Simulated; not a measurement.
**Wannier-function calculation of CdP$_{2}$C**

The run: Wannier-function calculation of CdP$_{2}$C (R3m, 4 atoms in the cell). Method and program: maximally localised Wannier functions of PBE bands, plane waves, PAW, no spin polarisation.

The structure was built on a prototype by a generator; it need not be a known phase. The geometry comes from this level: r2SCAN. It belongs to a series of runs on one base structure; here: metal d.

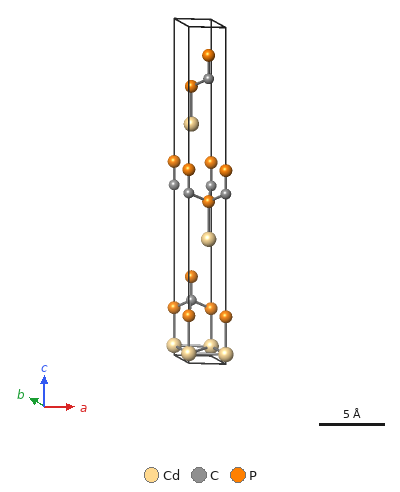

Fig. 1: The input geometry (ball-and-stick view of the cell 3 times as large as that of the calculation, set on its symmetry axes, seen slightly off an axis).

**Input file**
```yaml
crystal:
  lattice:
    - [1.4387227091, 0.8306469436, 8.915690616]
    - [-1.4387227091, 0.8306469436, 8.915690616]
    - [0.0, -1.6612938866, 8.9156906161]
  atoms:
    - { symbol: Cd, position: [0.9712949633, -0.0287050367, -0.0287050367] }
    - { symbol: C, position: [0.4945106554, 0.4945106554, 0.4945106554] }
    - { symbol: P, position: [0.4249440651, 0.4249440651, 0.4249440651] }
    - { symbol: P, position: [0.8592503163, 0.8592503163, 0.8592503163] }
kpoints:
  mp_grid: { grid: [8, 8, 8] }
  band_path:
    path:
      - [[0.0, 0.0, 0.0], [-0.5, -0.5, -0.5], [-0.5, -0.172453376481, -0.827546623519]]
      - [[-0.172453376481, 0.172453376481, -0.5], [1.366552180687e-15, 2.00266311698e-15, -0.5], [0.0, 0.0, 0.0], [1.025266986992e-15, 0.3362266882405, -0.3362266882405]]
      - [[-0.3362266882405, 2.097905782095e-15, -0.6637733117595], [-0.5, 1.154390782491e-15, -0.5], [0.0, 0.0, 0.0]]
    npoints: 10
hamiltonian:
  xc: pbe
scf:
  occupations: { method: fermi_dirac, width: 0.02 }
  n_extra_bands: 6
output:
  forces: false
  stress: false
  eigenvalues: true
  wannier:
    kmesh: [6, 6, 6]
    projections: [{ species: Cd, l: d, shell: 4 }]
    minimise: true
    write_hr: true
    conv_tol: 1.0e-08
    max_iter: 3000
```

**File wannier.win**
```
! dft wannier90 interface
! projections by site (counted from 0) and shell: 0 4D
! states of the run's bands (counted from 1): combinations of 5-13
! their least projectability: 0.8535
num_bands = 5
num_wann  = 5
num_iter  = 2000
conv_tol = 1e-8
conv_window = 5
guiding_centres = true
write_hr = true

begin unit_cell_cart
Ang
       1.4387227091102956       0.8306469436729454         8.91569061600735
      -1.4387227091102956       0.8306469436729454         8.91569061600735
                      0.0      -1.6612938865092222          8.9156906160853
end unit_cell_cart

begin atoms_frac
Cd              0.9712949633            -0.0287050367            -0.0287050367
C               0.4945106554             0.4945106554             0.4945106554
P               0.4249440651             0.4249440651             0.4249440651
P               0.8592503163             0.8592503163             0.8592503163
end atoms_frac

mp_grid = 6 6 6
```

Launch command:
```bash
dft run input.yaml --threads 4 --pin off --max-ram 3686MiB --backend cpu --events-out ev --progress --plain --runs-dir out
```

**Output**
```
basis.fft_grid_basis auto: the FFT boxes are laid along the combinations [[1, 0, -1], [0, 1, -1], [0, 0, 1]] of the cell's own vectors, 2.877, 2.877 and 9.069 Å long. The dense box has 20×20×64 points. Along the cell's own vectors, as sized, it would have 64×64×64, 10.24 times as many. Of the 6 symmetry operations that the crystal satisfies within crystal.symmetry.tolerance (time reversal apart; of a slab, those that keep its plane) the dense box along the cell's own vectors carries 6, and the one as laid loses 4 of those. basis.fft_grid_basis: typed keeps the cell's own vectors: state it where this run's energies or levels are differenced outside the engine with another run's, or held beside a run that keeps those vectors.
scf.n_extra_bands = 6 over 17 filled bands (N_el = 34.0): the run solves 23 bands
Engine: dft, aarch64-unknown-linux-gnu
Pseudopotentials: kind: paw
Pseudopotential: Cd, paw, valence charge 20, recommended cutoff 420 eV (normal), Cd.paw
Pseudopotential: C, paw, valence charge 4, recommended cutoff 420 eV (normal), C.paw
Pseudopotential: P, paw, valence charge 5, recommended cutoff 420 eV (normal), P.paw
Functional definition: PBE
  parameter kappa = 0.804
  parameter beta = 0.06672455060314922
  exchange = pbe_x(kappa = kappa, mu = beta*pi^2/3)
  correlation = pbe_c(beta = beta)
Crystal: 4 atoms, lattice volume = 63.929 Å³
Basis set: ecut = 420 eV, 1253 PW (Γ), FFT grids on a1−a3, a2−a3, a3
Bands: 23, of which v1, the nominal top of the filled ones, is band 17 counted from 1 (16 counted from 0)
Symmetry: 6 space group operations
Space group: R3m (ITA 160), of the structure as read, at distance tolerance 4.0e-5 Å
k-points: 65 of 512 (time reversal used)
Non-local potential: Cd, projectors of the file, l = 0: 3, l = 1: 2, l = 2: 2, l = 3: 1
Non-local potential: C, projectors of the file, l = 0: 2, l = 1: 2, l = 2: 1
Non-local potential: P, projectors of the file, l = 0: 2, l = 1: 2, l = 2: 2
PAW form: soft (Blöchl's): semilocal exchange-correlation on the pseudo side does not see the compensation charge
PAW one-centre angular grid: Cd, 590 points (default); XC on 64 Gauss nodes
PAW one-centre angular grid: C, 110 points (default); XC on 64 Gauss nodes
PAW one-centre angular grid: P, 110 points (default); XC on 64 Gauss nodes
Initial density: superposition of atomic densities (neutral atoms: chi_scale 0, normalization atom), corrected by the library's trained network
Initial wavefunctions: pseudopotential atomic-orbital guess
Functional: x = pbe(κ = 0.804, μ = 0.2195149727645171), c = pbe(β = 0.06672455060314922)
SCF iter   1: F=—  HF=-10015.421297 eV  |F-HF|=—  |Δ(HF+E_count)|=         —  Δρ=5.85e-3  dr2=9.26e-2  ethr=1.77e-3  ⟨swp⟩=7.1  Hψ=8153  notcnv=0
preconditioner: auto → none  [metal: Δε(μ)=0.003 eV  Ē_g=11.451 eV  σ=0.020 eV  W_gap=0.04  n_scr=6 (ndim 8)  ℏωp=23.7 eV  f_vac=0.000  D(μ)=4.48/eV (n_scr^D=52)  sad-step TF]
SCF iter   2: F=—  HF=-10015.416487 eV  |F-HF|=—  |Δ(HF+E_count)|=   4.81e-3  Δρ=4.10e-3  dr2=6.78e-2  ethr=2.72e-4  ⟨swp⟩=1.4  Hψ=2058  notcnv=0  defer=34
SCF iter   3: F=—  HF=-10015.404673 eV  |F-HF|=—  |Δ(HF+E_count)|=   1.18e-2  Δρ=1.60e-3  dr2=6.44e-3  ethr=1.99e-4  ⟨swp⟩=2.5  Hψ=1977  notcnv=0  defer=44
SCF iter   4: F=—  HF=-10015.403545 eV  |F-HF|=—  |Δ(HF+E_count)|=   1.13e-3  Δρ=7.28e-4  dr2=2.08e-3  ethr=1.89e-5  ⟨swp⟩=2.7  Hψ=2888  notcnv=0  defer=97
SCF iter   5: F=—  HF=-10015.403258 eV  |F-HF|=—  |Δ(HF+E_count)|=   2.86e-4  Δρ=2.50e-4  dr2=1.40e-4  ethr=6.13e-6  ⟨swp⟩=2.0  Hψ=2208  notcnv=0  defer=95
SCF iter   6: F=—  HF=-10015.403244 eV  |F-HF|=—  |Δ(HF+E_count)|=   1.39e-5  Δρ=1.22e-4  dr2=6.98e-6  ethr=4.12e-7  ⟨swp⟩=2.1  Hψ=1757  notcnv=0  defer=95
SCF iter   7: F=—  HF=-10015.403253 eV  |F-HF|=—  |Δ(HF+E_count)|=   9.16e-6  Δρ=4.14e-5  dr2=6.55e-7  ethr=2.05e-8  ⟨swp⟩=2.3  Hψ=1916  notcnv=0  defer=95
SCF iter   8: F=-10015.403254 eV  HF=-10015.403254 eV  |F-HF|=3.26e-8  |Δ(HF+E_count)|=   6.48e-7  Δρ=1.09e-5  dr2=5.23e-8  ethr=2.94e-10  ⟨swp⟩=9.0  Hψ=5559  notcnv=0
SCF 1 converged in 8 iterations: F = -10015.403254 eV  dr2 = 5.23e-8
  greatest PAW one-centre occupation: 1.000 electrons in one spin orbital (limit 2), on the Cd atom at site 0 (counted from 0), in its partial waves of l = 0
```

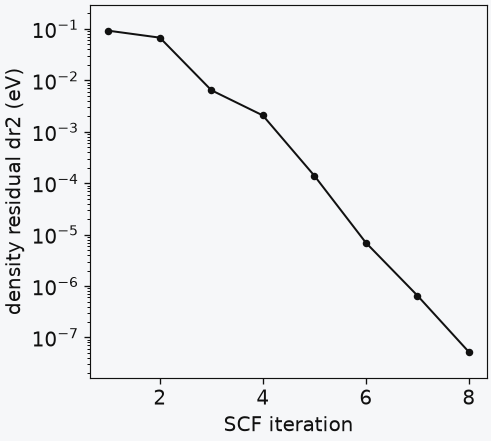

Fig. 2: Convergence of the self-consistent field: density residual dr2 against the SCF iteration. The residual falls at every step.

```
NSCF: frozen V_eff on 73 k-points
NSCF: frozen V_eff on 34 k-points
the Wannier pass solved 34 of the 216 points of its mesh, and has the states at the others by symmetry: states obtained by the crystal's operations at points that were solved too leave a residual of 4.38e-13 eV (read by the count's bands and the next), within 5.56e-6 eV
SCF converged after 8 iterations
Free energy (F): -10015.403254 eV
Harris-Foulkes:  -10015.403254 eV  (|F-HF|=3.26e-8)
Internal energy: -10015.398071 eV  (E = F + TS)
E sigma→0 (E₀):  -10015.400663 eV
Entropy (-TS):   -0.005183 eV (-1.296 meV/atom)
Fermi energy:    11.136817 eV
--- Per-component energies (eV) ---
  E_band       = -421.282412
  E_kinetic    = 736.157092
  E_local      = -4962.294811  (includes V_loc(G=0)·N_el)
  E_nonlocal   = 125.863681
  E_hartree    = 2321.041134
  E_xc         = -348.631202
  E_vxc        = -404.017556  (∫ρ·V_xc dr)
  E_paw        = -5319.257227  (= ΣΔE_a)
  E_vpaw       = -559.083111  (= ΣTr[D̂ρ^β])
  E_aug_tail   = 0.000027  (compensation charges beyond the density's cutoff)
  E_ewald      = -2568.276764
  E_smearing   = -0.005183  (= −TS)
  E_closure    = -0.000000  (closes the sum)
  Σ components = -10015.403254   (vs F -10015.403254, Δ=0.00e0)
--- Band table (eV; the first three rows and the last of 65) ---
  k-point 0: bands = ["-91.9408", "-52.9906", "-52.9484", "-52.9484", "-7.7969", "-2.6675", "1.1869", "1.8829", "1.8829", "1.8945", "2.6648", "2.6648", "5.1105", "6.6243", "7.9210", "7.9210", "12.9758", "14.6494", "14.6772", "14.6772", "15.0094", "16.0656", "16.0656"]
  k-point 1: bands = ["-91.9398", "-52.9893", "-52.9602", "-52.9514", "-7.4852", "-2.3611", "1.3621", "1.8138", "2.0503", "2.2186", "2.4918", "2.6360", "5.3349", "6.3747", "6.9715", "7.4427", "12.5550", "13.8552", "14.4822", "14.7128", "15.4543", "16.1156", "16.3482"]
  k-point 2: bands = ["-91.9373", "-52.9888", "-52.9862", "-52.9588", "-6.5670", "-1.4873", "1.3704", "1.9789", "2.1191", "2.4757", "2.5670", "2.9164", "3.8088", "6.1320", "6.5515", "7.7067", "10.2341", "12.7971", "13.8924", "13.8945", "16.0167", "16.7319", "16.9218"]
  k-point 64: bands = ["-91.9408", "-52.9906", "-52.9484", "-52.9484", "-7.7963", "-2.6863", "1.1877", "1.8829", "1.8829", "2.2933", "2.6648", "2.6648", "3.8762", "7.9211", "7.9211", "8.4337", "10.8475", "14.6750", "14.6750", "14.8662", "16.0674", "16.0674", "16.3287"]
Wannier search: line search 1 of at most 3000: gauge-dependent spread (as the search counts it) 0.1350909 Å², largest recent change 2.0e-2 Å² and fall left 4.6e-5 Å² against conv_tol 1.0e-8 Å², 0 stops escaped
WARN: [file] 328 periodic images of 308 elements of H(R) lie 4.88e-4 to 1.95e-3 Å beyond their element's nearest image, near the 9.77e-4 Å window within which an element is shared among its images; whether they share it moves the interpolated H(k) by 4.8e-3 eV (Frobenius norm, root mean square over the Brillouin zone); at the model's own mesh points H(k) does not change
```

**File wannier.spreads.toml**
```
omega_i_ang2 = 6.328253408262597
omega_d_ang2 = 0.030604677478431614
omega_od_ang2 = 0.0942760967897117
omega_total_ang2 = 6.45313418253074
least_projectability = 0.8535310607837386
b_vectors_match_mmn = true
n_iter = 23
converged = true
rejected_fitted_steps = 0

[[wannier]]
r = [1.4385561428654938, 0.8307186726656322, 8.112041257050212]
spread = 1.1657920645957631

[[wannier]]
r = [1.4388887813410303, 0.8307182318513076, 8.112039658651021]
spread = 1.165795451976976

[[wannier]]
r = [1.4387228432985526, 0.8305763797715315, 8.111770747492786]
spread = 1.1663624672094528

[[wannier]]
r = [1.4387247809925667, 0.8313382154927916, 8.116808495767879]
spread = 1.4761373230248722

[[wannier]]
r = [1.4387209240416163, 0.8298971946525722, 8.11672394177231]
spread = 1.4790468757227444

[[curvature_check]]
after_line_search = 14
omega_tilde_before_ang2 = 0.13140533938957938
krylov_steps = 29
lowest_ritz_value_ang2 = -0.026053934705538833
residual_ang2 = 5.03818895060956e-18
settled = true
first_negative_step = 4
curvature_along_ang2 = -0.026053934030538285
angle_rad = 0.7818900197738313
omega_tilde_after_ang2 = 0.12500319745446753
outcome = "escaped"

[[curvature_check]]
after_line_search = 23
omega_tilde_before_ang2 = 0.12488077426814331
krylov_steps = 26
lowest_ritz_value_ang2 = 3.1682972909023634e-5
residual_ang2 = 1.7683843921370307e-13
settled = true
outcome = "no-negative-curvature"
```

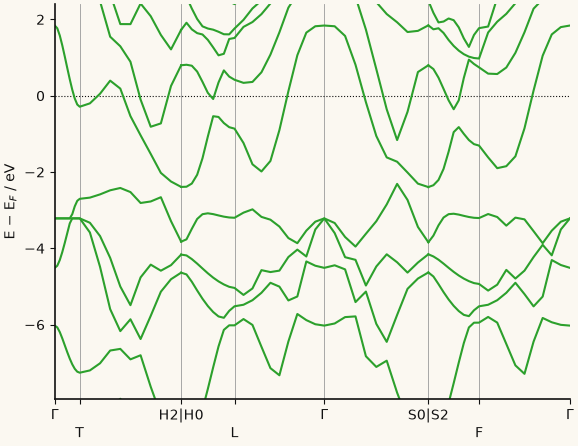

Fig. 3: Band structure along Γ–T–H2|H0–L–Γ–S0|S2–F–Γ, with energies from the Fermi level. Bands cross the Fermi level: a metal at this level of theory.

**Summary**

```tsv
quantity	value
outcome	converged
space group (tolerance 0.01 Å)	R3m (160)
electrons treated	34
free energy	−10015.4033 eV
total spread of the Wannier functions	6.453 Å²
Fermi energy	11.137 eV
band gap	none (metallic)
hardware	4 threads of Arm Neoverse V1, 24 GiB of memory available, shared host
wall time	5.7 s (CPU time 21 s)
peak memory	0.42 GiB
```
